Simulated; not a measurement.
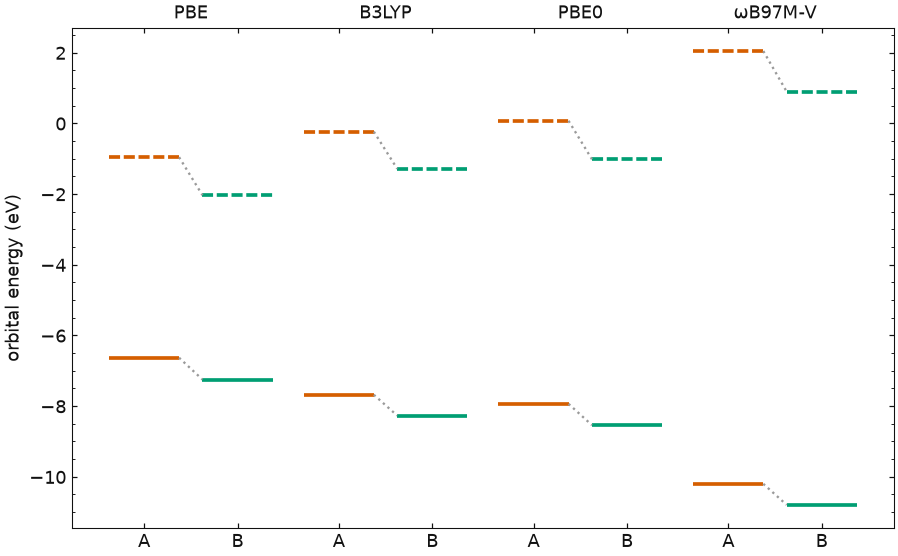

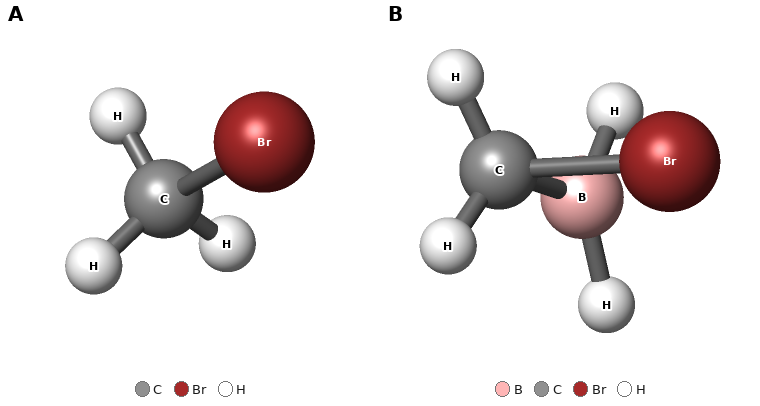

One change: A, CH₃Br (SMILES CBr), becomes B, CH₄BBr (SMILES BCBr). H on C is replaced by BH₂. HOMO (solid) and LUMO (dashed) computed in def2-TZVPP at PBE0-D4/def2-TZVP geometries, both minima by their frequencies, gas phase. Empty levels above zero depend strongly on the basis.

### What does the change do to HOMO and LUMO?

PBE: the HOMO falls by 0.62 eV, the LUMO falls by 1.08 eV, and the separation goes from 5.68 to 5.22 eV. B3LYP: the HOMO falls by 0.59 eV, the LUMO falls by 1.05 eV, and the separation goes from 7.44 to 6.98 eV. PBE0: the HOMO falls by 0.60 eV, the LUMO falls by 1.09 eV, and the separation goes from 8.01 to 7.52 eV. ωB97M-V: the HOMO falls by 0.59 eV, the LUMO falls by 1.15 eV, and the separation goes from 12.25 to 11.69 eV.

### Do the functionals agree on the effect?

They agree on the direction for both levels; the HOMO shift lies between −0.62 and −0.59 eV and the LUMO shift between −1.15 and −1.05 eV, while the separations themselves differ by up to 6.6 eV between functionals.
